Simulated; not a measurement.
# SnH2 (model cell, started as CdI2 type): following an unstable mode, part 2 of 3

Wanted: the energy along a soft mode of SnH2 (model cell, started as CdI2 type) and the structure at the end.

DFT PBEsol, scalar-relativistic, plane waves, PAW.

So far, highest frequency on the path or at a solved wavevector (cm⁻¹): step 2 (the dispersion) 856. Also lowest frequency on the path (cm⁻¹): step 2 -581.

The structure was built from a prototype and need not be the compound's stable phase.

**4. The mode frozen in, largest atomic shift 0.32 Å**

The atoms are moved along the unstable eigenvector, the largest shift by 0.32 Å, with the cell fixed.

input.yaml

```yaml
crystal:
  lattice:
    - [0.0, 0.0, 3.1406510309]
    - [5.3948338414, 3.1147087706, 0.0]
    - [0.0, 6.2294175411, 0.0]
  atoms:
    - { symbol: Sn, position: [0.0001741558, 0.3333333223, 0.3333333444] }
    - { symbol: Sn, position: [-0.0001734085, 0.6666666776, 0.6666666557] }
    - { symbol: Sn, position: [-7.473e-07, 0.0, 1.0] }
    - { symbol: H, position: [0.2190139563, 0.0593151907, 0.3038693992] }
    - { symbol: H, position: [0.2190136782, 0.3038668458, 0.6368175589] }
    - { symbol: H, position: [0.2190133965, 0.6368201013, 1.0593152075] }
    - { symbol: H, position: [0.7809866023, 0.362800502, 0.9406847954] }
    - { symbol: H, position: [0.7809863242, 0.6965157744, 0.3627998209] }
    - { symbol: H, position: [0.7809860425, 0.9406847925, 0.696513232] }
kpoints:
  mp_grid: { grid: [12, 9, 9] }
hamiltonian:
  xc: pbesol
scf:
  occupations: { method: methfessel_paxton, width: 0.2 }
output:
  forces: true
  stress: true
  eigenvalues: true
```

Command:

```console
$ dft run input.yaml --threads 4 --pin off --max-ram 7168MiB --backend cpu --events-out ev --progress --plain --runs-dir out
```

Numbers of over 12 decimals in the logs are rounded to 6 here.

Log:

```text
[...]
k-point 0: bands = [... 20 lower, 2.5295, 2.5295, 8.1566, 11.7860, 11.7860, 12.0344, 14.1798, 14.1798, ... 5 higher]
  k-point 1: bands = [... 20 lower, 3.0912, 3.3751, 8.1336, 10.5358, 11.5311, 12.8281, 14.0310, 14.2611, ... 5 higher]
  k-point 2: bands = [... 20 lower, 3.7758, 4.5316, 8.0362, 9.1210, 10.9749, 12.7943, 13.3727, 14.2010, ... 5 higher]
  k-point 174: bands = [... 20 lower, 3.8142, 6.3383, 6.3401, 6.6450, 8.4998, 9.3918, 9.3986, 12.1399, ... 5 higher]
[key lines of the parts left out:]
SCF converged after 7 iterations
Free energy (F): -17939.482856 eV
Fermi energy:    8.375990 eV
P = ⅓ Tr σ = 2.5998 GPa (25.998 kbar)
```

Run time: 11 s. Hardware: 4 threads of Arm Neoverse V2, shared host; peak memory 0.72 GiB; 44 s of CPU time.

This step gave:

| Item | Value |
| --- | --- |
| pressure | 2.600 GPa |
| energy from the undistorted cell | -11.83 meV/atom |

The energy, extrapolated to zero smearing, is -11.83 meV/atom against the undistorted cell.

The run ends at a pressure of 2.60 GPa, with forces up to 0.10 eV/Å.

**5. Energy along the mode, all amplitudes (two of the runs are shown above)**

An imaginary frequency means negative curvature, so the energy should fall and then rise again as anharmonic terms take over.

This step gave:

| Quantity | Value |
| --- | --- |
| depth at the lowest point sampled | 11.83 meV/atom |
| largest atomic shift at that point | 0.32 Å |

Table of energy from the parent by largest atomic shift:

| largest atomic shift (Å) | energy from the parent (meV/atom) |
| --- | --- |
| 0.000 | 0 |
| 0.040 | -0.714 |
| 0.080 | -2.57 |
| 0.140 | -6.31 |
| 0.220 | -10.9 |
| 0.320 | -11.8 |
| 0.450 | -2.31 |
| 0.600 | 39.0 |

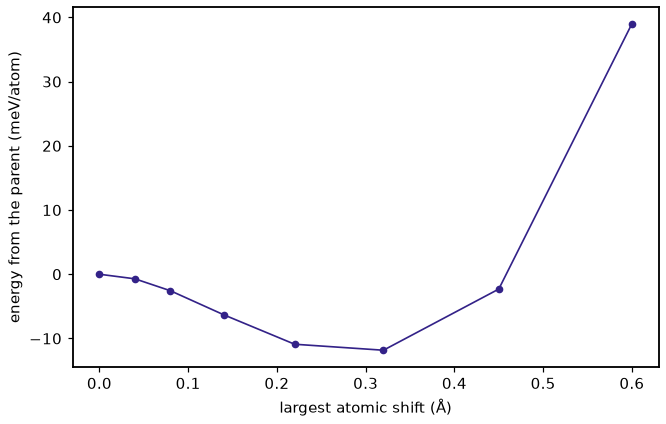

Energy from the parent against largest atomic shift.

Displacement at unit largest shift by atom:

| atom | x (Å) | y (Å) | z (Å) | size |
| --- | --- | --- | --- | --- |
| Sn1 | 0.00 | 0.00 | 0.00 | 0.00 |
| Sn2 | 0.00 | 0.00 | 0.00 | 0.00 |
| Sn3 | 0.00 | 0.00 | 0.00 | 0.00 |
| H4 | 1.00 | 0.00 | 0.00 | 1.00 |
| H5 | -0.50 | -0.87 | 0.00 | 1.00 |
| H6 | -0.50 | 0.86 | 0.00 | 1.00 |
| H7 | 0.50 | -0.87 | 0.00 | 1.00 |
| H8 | 0.50 | 0.86 | 0.00 | 1.00 |
| H9 | -1.00 | 0.00 | 0.00 | 1.00 |

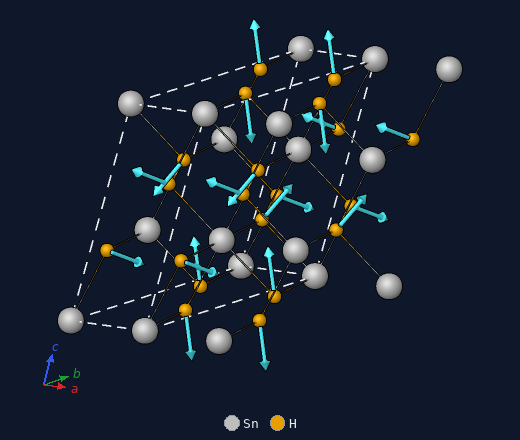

Displacement at unit largest shift as arrows, the longest 1.00 Å. 2×1×1 cells are drawn. Some periodic images of atoms are drawn too.

The lowest of the steps tried is at 0.32 Å, 11.8 meV/atom below the parent; the bottom of the well need not coincide with a step.

**6. Relaxation from the frozen mode**

Starting from the lowest point found, all atoms and the cell are let go, so that strain and other modes of the same symmetry can join in.

input.yaml: that of step 4 with these lines changed.

```diff
@@ -25 +25,6 @@
   eigenvalues: true
+relax:
+  adjacent_minimum: "off"
+  f_tol: 0.002
+  max_steps: 120
+  cell: { stress_tol: 0.03 }
```

Log:

```text
[...]
Crystal: 9 atoms, lattice volume = 105.547 Å³
Basis set: ecut = 420 eV, 2075 PW (Γ), exchange–correlation on 48×90×90 points (8 copies of the dense FFT grid, shifted against one another)
Bands: 33, of which v1, the nominal top of the filled ones, is band 24 counted from 1 (23 counted from 0)
Symmetry: 3 space group operations
[...]
k-points: 175 of 972 (time reversal used)
[...]
SCF iter   1: F=—  HF=-17939.505469 eV  |F-HF|=—  |Δ(HF+E_count)|=         —  Δρ=7.50e-3  dr2=5.22e-2  ethr=1.77e-3  ⟨swp⟩=7.5  Hψ=27380  notcnv=0
[...]
SCF iter   7: F=-17939.482856 eV  HF=-17939.482856 eV  |F-HF|=9.57e-8  |Δ(HF+E_count)|=   1.15e-6  S|Δr|=    0.00e0  Δρ=9.60e-6  dr2=9.78e-8  ethr=2.08e-10  ⟨swp⟩=8.7  Hψ=29406  notcnv=0
SCF 1 converged in 7 iterations: F = -17939.482856 eV  dr2 = 9.78e-8
[...]
relax step   1: F+E_penalty+E_count = -17939.48285578 eV  Δ(F+E_penalty+E_count) = +0.000e0 eV  max|allowed force component| = 1.043e-1 eV/Å  Δτ_max = 0.0000 Å  P = +2.600 GPa  Ω = 105.547 Å³  (7 SCF iters, dr2 threshold 1.00e-7 eV, accepted)
Crystal: 9 atoms, lattice volume = 121.325 Å³
Basis set: ecut = 420 eV, 2363 PW (Γ), exchange–correlation on 48×90×90 points (8 copies of the dense FFT grid, shifted against one another)
[...]
SCF iter   6: F=-17939.417675 eV  HF=-17939.417675 eV  |F-HF|=2.27e-7  |Δ(HF+E_count)|=   8.20e-6  S|Δr|=    0.00e0  Δρ=1.43e-5  dr2=2.31e-7  ethr=1.87e-9  ⟨swp⟩=5.3  Hψ=29466  notcnv=0
SCF 2 converged in 6 iterations: F = -17939.417675 eV  dr2 = 2.31e-7
relax step   2: F+E_penalty+E_count = -17939.41767518 eV  Δ(F+E_penalty+E_count) = +6.518e-2 eV  max|allowed force component| = 2.344e-1 eV/Å  Δτ_max = 0.1586 Å  P = -3.203 GPa  Ω = 121.325 Å³  energy of the carried Pulay correction = -1.194e-2 eV  (6 SCF iters, dr2 threshold 9.00e-7 eV, rejected (line search))
Crystal: 9 atoms, lattice volume = 112.657 Å³
Basis set: ecut = 420 eV, 2219 PW (Γ), exchange–correlation on 48×90×90 points (8 copies of the dense FFT grid, shifted against one another)
[...]
SCF iter  10: F=-17939.528084 eV  HF=-17939.528084 eV  |F-HF|=0.00e0  |Δ(HF+E_count)|=  2.18e-11  S|Δr|=    0.00e0  Δρ=6.02e-8  dr2=4.75e-12  ethr=1.00e-12  ⟨swp⟩=4.8  Hψ=16957  notcnv=0
SCF 3 converged in 10 iterations: F = -17939.528084 eV  dr2 = 4.75e-12
relax step   3: F+E_penalty+E_count = -17939.52808421 eV  Δ(F+E_penalty+E_count) = -4.523e-2 eV  max|allowed force component| = 7.150e-2 eV/Å  Δτ_max = 0.0704 Å  P = -0.590 GPa  Ω = 112.657 Å³  energy of the carried Pulay correction = -5.594e-3 eV  (10 SCF iters, accepted)
[... from here on, the SCF cycles and remarks between the steps are left out ...]
relax step   4: F+E_penalty+E_count = -17939.54399776 eV  Δ(F+E_penalty+E_count) = -1.591e-2 eV  max|allowed force component| = 1.057e-1 eV/Å  Δτ_max = 0.0968 Å  P = -0.490 GPa  Ω = 113.491 Å³  energy of the carried Pulay correction = -6.226e-3 eV  (6 SCF iters, dr2 threshold 9.00e-7 eV, accepted)
relax step   5: F+E_penalty+E_count = -17939.56750585 eV  Δ(F+E_penalty+E_count) = -2.351e-2 eV  max|allowed force component| = 2.409e-1 eV/Å  Δτ_max = 0.1462 Å  P = -0.924 GPa  Ω = 115.639 Å³  energy of the carried Pulay correction = -7.833e-3 eV  (6 SCF iters, dr2 threshold 9.00e-7 eV, accepted)
relax step   6: F+E_penalty+E_count = -17939.62139161 eV  Δ(F+E_penalty+E_count) = -5.389e-2 eV  max|allowed force component| = 4.313e-2 eV/Å  Δτ_max = 0.1104 Å  P = -0.095 GPa  Ω = 118.473 Å³  energy of the carried Pulay correction = -9.906e-3 eV  (6 SCF iters, dr2 threshold 9.00e-7 eV, accepted)
relax step   7: F+E_penalty+E_count = -17939.63854777 eV  Δ(F+E_penalty+E_count) = -1.716e-2 eV  max|allowed force component| = 3.806e-2 eV/Å  Δτ_max = 0.0736 Å  P = +0.094 GPa  Ω = 119.993 Å³  energy of the carried Pulay correction = -1.100e-2 eV  (6 SCF iters, dr2 threshold 5.70e-7 eV, accepted)
relax step   8: F+E_penalty+E_count = -17939.67946484 eV  Δ(F+E_penalty+E_count) = -4.092e-2 eV  max|allowed force component| = 5.815e-2 eV/Å  Δτ_max = 0.1956 Å  P = +0.163 GPa  Ω = 123.940 Å³  energy of the carried Pulay correction = -1.376e-2 eV  (7 SCF iters, dr2 threshold 9.00e-7 eV, accepted)
relax step   9: F+E_penalty+E_count = -17939.56913174 eV  Δ(F+E_penalty+E_count) = +1.103e-1 eV  max|allowed force component| = 3.450e-1 eV/Å  Δτ_max = 0.1612 Å  P = -0.819 GPa  Ω = 120.670 Å³  energy of the carried Pulay correction = -1.148e-2 eV  (7 SCF iters, dr2 threshold 2.11e-7 eV, rejected (line search))
relax step  10: F+E_penalty+E_count = -17939.67797346 eV  Δ(F+E_penalty+E_count) = +1.491e-3 eV  max|allowed force component| = 3.323e-2 eV/Å  Δτ_max = 0.0800 Å  P = -0.224 GPa  Ω = 125.985 Å³  energy of the carried Pulay correction = -1.516e-2 eV  (11 SCF iters, rejected (line search))
relax step  11: F+E_penalty+E_count = -17939.68200165 eV  Δ(F+E_penalty+E_count) = -2.537e-3 eV  max|allowed force component| = 9.094e-3 eV/Å  Δτ_max = 0.0389 Å  P = +0.001 GPa  Ω = 124.520 Å³  energy of the carried Pulay correction = -1.416e-2 eV  (10 SCF iters, accepted)
relax step  12: F+E_penalty+E_count = -17939.68210089 eV  Δ(F+E_penalty+E_count) = -9.924e-5 eV  max|allowed force component| = 9.874e-3 eV/Å  Δτ_max = 0.0227 Å  P = -0.031 GPa  Ω = 124.955 Å³  energy of the carried Pulay correction = -1.446e-2 eV  (7 SCF iters, dr2 threshold 5.17e-9 eV, accepted)
relax step  13: F+E_penalty+E_count = -17939.68280327 eV  Δ(F+E_penalty+E_count) = -7.024e-4 eV  max|allowed force component| = 8.498e-3 eV/Å  Δτ_max = 0.0709 Å  P = -0.092 GPa  Ω = 126.180 Å³  energy of the carried Pulay correction = -1.529e-2 eV  (7 SCF iters, dr2 threshold 3.58e-8 eV, accepted)
relax step  14: F+E_penalty+E_count = -17939.68810551 eV  Δ(F+E_penalty+E_count) = -5.302e-3 eV  max|allowed force component| = 3.053e-2 eV/Å  Δτ_max = 0.0923 Å  P = -0.218 GPa  Ω = 127.523 Å³  energy of the carried Pulay correction = -1.619e-2 eV  (7 SCF iters, dr2 threshold 2.48e-7 eV, accepted)
relax step  15: F+E_penalty+E_count = -17939.70366522 eV  Δ(F+E_penalty+E_count) = -1.556e-2 eV  max|allowed force component| = 1.153e-1 eV/Å  Δτ_max = 0.1837 Å  P = -0.594 GPa  Ω = 129.498 Å³  energy of the carried Pulay correction = -1.750e-2 eV  (7 SCF iters, dr2 threshold 7.33e-7 eV, accepted)
relax step  16: F+E_penalty+E_count = -17939.71155566 eV  Δ(F+E_penalty+E_count) = -7.890e-3 eV  max|allowed force component| = 5.933e-2 eV/Å  Δτ_max = 0.1152 Å  P = -0.518 GPa  Ω = 129.970 Å³  energy of the carried Pulay correction = -1.781e-2 eV  (6 SCF iters, dr2 threshold 9.00e-7 eV, accepted)
relax step  17: F+E_penalty+E_count = -17939.72242294 eV  Δ(F+E_penalty+E_count) = -1.087e-2 eV  max|allowed force component| = 1.426e-1 eV/Å  Δτ_max = 0.1209 Å  P = +0.628 GPa  Ω = 127.182 Å³  energy of the carried Pulay correction = -1.596e-2 eV  (6 SCF iters, dr2 threshold 9.00e-7 eV, accepted)
relax step  18: F+E_penalty+E_count = -17939.76573792 eV  Δ(F+E_penalty+E_count) = -4.331e-2 eV  max|allowed force component| = 8.561e-2 eV/Å  Δτ_max = 0.1943 Å  P = -0.013 GPa  Ω = 126.549 Å³  energy of the carried Pulay correction = -1.554e-2 eV  (6 SCF iters, dr2 threshold 9.00e-7 eV, accepted)
relax step  19: F+E_penalty+E_count = -17939.82578598 eV  Δ(F+E_penalty+E_count) = -6.005e-2 eV  max|allowed force component| = 1.191e-1 eV/Å  Δτ_max = 0.1936 Å  P = -0.654 GPa  Ω = 124.673 Å³  energy of the carried Pulay correction = -1.427e-2 eV  (6 SCF iters, dr2 threshold 4.58e-7 eV, accepted)
relax step  20: F+E_penalty+E_count = -17939.87961743 eV  Δ(F+E_penalty+E_count) = -5.383e-2 eV  max|allowed force component| = 1.900e-1 eV/Å  Δτ_max = 0.1926 Å  P = -0.818 GPa  Ω = 121.424 Å³  energy of the carried Pulay correction = -1.201e-2 eV  (6 SCF iters, dr2 threshold 9.00e-7 eV, accepted)
relax step  21: F+E_penalty+E_count = -17939.89667211 eV  Δ(F+E_penalty+E_count) = -1.705e-2 eV  max|allowed force component| = 1.103e-1 eV/Å  Δτ_max = 0.1953 Å  P = +0.379 GPa  Ω = 119.480 Å³  energy of the carried Pulay correction = -1.063e-2 eV  (6 SCF iters, dr2 threshold 9.00e-7 eV, accepted)
relax step  22: F+E_penalty+E_count = -17939.89421236 eV  Δ(F+E_penalty+E_count) = +2.460e-3 eV  max|allowed force component| = 6.922e-2 eV/Å  Δτ_max = 0.0496 Å  P = -0.455 GPa  Ω = 119.798 Å³  energy of the carried Pulay correction = -1.086e-2 eV  (5 SCF iters, dr2 threshold 9.00e-7 eV, rejected (line search))
relax step  23: F+E_penalty+E_count = -17939.90273992 eV  Δ(F+E_penalty+E_count) = -6.068e-3 eV  max|allowed force component| = 2.601e-2 eV/Å  Δτ_max = 0.0242 Å  P = +0.032 GPa  Ω = 119.706 Å³  energy of the carried Pulay correction = -1.079e-2 eV  (10 SCF iters, accepted)
relax step  24: F+E_penalty+E_count = -17939.90529914 eV  Δ(F+E_penalty+E_count) = -2.559e-3 eV  max|allowed force component| = 7.684e-3 eV/Å  Δτ_max = 0.0601 Å  P = +0.032 GPa  Ω = 119.762 Å³  energy of the carried Pulay correction = -1.083e-2 eV  (6 SCF iters, dr2 threshold 4.25e-8 eV, accepted)
relax step  25: F+E_penalty+E_count = -17939.90536426 eV  Δ(F+E_penalty+E_count) = -6.512e-5 eV  max|allowed force component| = 1.723e-3 eV/Å  Δτ_max = 0.0149 Å  P = +0.015 GPa  Ω = 119.871 Å³  energy of the carried Pulay correction = -1.091e-2 eV  (6 SCF iters, dr2 threshold 4.58e-9 eV, accepted)
relax step  26: F+E_penalty+E_count = -17939.90532305 eV  Δ(F+E_penalty+E_count) = +4.121e-5 eV  max|allowed force component| = 3.994e-4 eV/Å  Δτ_max = 0.0050 Å  P = -0.002 GPa  Ω = 119.946 Å³  energy of the carried Pulay correction = -1.096e-2 eV  (7 SCF iters, accepted)
relax step  27: F+E_penalty+E_count = -17939.92391131 eV  Δ(F+E_penalty+E_count) = -1.859e-2 eV  max|allowed force component| = 9.823e-4 eV/Å  Δτ_max = 0.0000 Å  P = +0.084 GPa  Ω = 119.946 Å³  stress off target by 1.32e-1 GPa  SCF on the basis re-selected at this cell (its energy is not comparable with the rows above)  (7 SCF iters)
relax step  28: F+E_penalty+E_count = -17939.92391416 eV  Δ(F+E_penalty+E_count) = -2.856e-6 eV  max|allowed force component| = 1.922e-3 eV/Å  Δτ_max = 0.0125 Å  P = +0.007 GPa  Ω = 120.246 Å³  energy of the carried Pulay correction = -1.990e-4 eV  (5 SCF iters, dr2 threshold 4.35e-8 eV, accepted)
relax step  29: F+E_penalty+E_count = -17939.92387935 eV  Δ(F+E_penalty+E_count) = +3.482e-5 eV  max|allowed force component| = 8.413e-4 eV/Å  Δτ_max = 0.0022 Å  P = +0.000 GPa  Ω = 120.309 Å³  energy of the carried Pulay correction = -2.423e-4 eV  (7 SCF iters, accepted)
[...]
SCF iter   4: F=-17939.924099 eV  HF=-17939.924099 eV  |F-HF|=3.64e-12  |Δ(HF+E_count)|=   5.62e-9  S|Δr|=    0.00e0  Δρ=1.40e-7  dr2=1.58e-11  ethr=1.00e-12  ⟨swp⟩=7.1  Hψ=24599  notcnv=0
SCF 30 converged in 4 iterations: F = -17939.924099 eV  dr2 = 1.58e-11
relax step  30: F+E_penalty+E_count = -17939.92409948 eV  Δ(F+E_penalty+E_count) = -2.201e-4 eV  max|allowed force component| = 9.024e-4 eV/Å  Δτ_max = 0.0000 Å  P = +0.001 GPa  Ω = 120.309 Å³  stress off target by 1.09e-2 GPa  SCF on the basis re-selected at this cell (its energy is not comparable with the rows above)  (4 SCF iters)
[...]
SCF converged after 4 iterations
[...]
Free energy (F): -17939.924099 eV
[...]
Internal energy: -17939.925428 eV  (E = F + TS)
E sigma→0 (E₀):  -17939.924432 eV
Entropy (-TS):   0.001328 eV (0.148 meV/atom)
Fermi energy:    7.090396 eV
[...]
--- Forces (eV/Å), atoms counted from 1 ---
  atom   1  Sn     0.00000000    -0.00000000    -0.00062258
  atom   2  Sn    -0.00000000     0.00000000     0.00012500
  atom   3  Sn    -0.00000000     0.00000000     0.00058096
  atom   4  H     -0.00047378    -0.00076845     0.00008459
  atom   5  H     -0.00042861     0.00079453     0.00008459
  atom   6  H      0.00090239    -0.00002608     0.00008459
  atom   7  H     -0.00082600    -0.00010675    -0.00011239
  atom   8  H      0.00050545    -0.00066196    -0.00011239
  atom   9  H      0.00032055     0.00076871    -0.00011239
  max |Σ_I F_I| component: 3.18e-8 eV/Å
--- Stress (GPa, compression-positive) ---
        0.006518      -0.000000      -0.000000
        0.000000       0.006518       0.000000
       -0.000000       0.000000      -0.010909
  P = ⅓ Tr σ = 0.0007 GPa (0.007 kbar)
--- Band table (eV; the first three rows and the last of 175) ---
  k-point 0: bands = [... 20 lower, 1.7887, 1.7887, 8.3878, 8.3878, 8.8506, 8.8621, 9.8977, 9.8977, ... 5 higher]
  k-point 1: bands = [... 20 lower, 1.9200, 2.0178, 7.3892, 8.1167, 8.7649, 9.4350, 10.0891, 10.3852, ... 5 higher]
  k-point 2: bands = [... 20 lower, 2.2260, 2.5714, 6.2291, 7.5661, 8.4851, 9.6611, 10.4686, 11.4397, ... 5 higher]
  k-point 174: bands = [... 20 lower, 2.6158, 4.3472, 4.3472, 5.7659, 5.9383, 7.6805, 7.6851, 11.5184, ... 5 higher]
--- Relaxed structure (28 steps of the walk, 24 accepted, 2 SCFs on fresh bases) ---
  F+E_penalty+E_count = -17939.92409948 eV   max|allowed force component| = 9.024e-4 eV/Å   (the final SCF, on the basis selected at the relaxed cell)
  cell:  # Å, volume = 120.3091 Å³
    - [0, 0, 2.981285]
    - [5.911706, 3.413125, 0]
    - [-3.1633398326712414e-11, 6.826250, 0]
  atoms:
    - { symbol: Sn, position: [-0.230856, 0.333333, 0.333333] }
    - { symbol: Sn, position: [0.231163, 0.666667, 0.666667] }
    - { symbol: Sn, position: [-0.000347436, -2.0422624252943955e-18, 1.000000] }
    - { symbol: H, position: [-0.207059, 0.178157, 0.178175] }
    - { symbol: H, position: [-0.207059, 0.178175, 0.643668] }
    - { symbol: H, position: [-0.207059, 0.643668, 1.178157] }
    - { symbol: H, position: [1.207073, 0.356356, 0.821857] }
    - { symbol: H, position: [1.207073, 0.821787, 0.356356] }
    - { symbol: H, position: [1.207073, 0.821857, 0.821787] }
```

The job ended after 6.4 min (4 threads; peak memory 0.83 GiB).

(Continued in part 3 of 3.)

[Logs are printed without paths, hosts, clocks, repeated set-up lines and the standing remarks that a program may print on its own settings, such as how far it seeks lower states.]

[Hosts, paths, dates, database ids (printed as entryN), source tags and the programs' standing remarks are cut or masked in the printed files.]
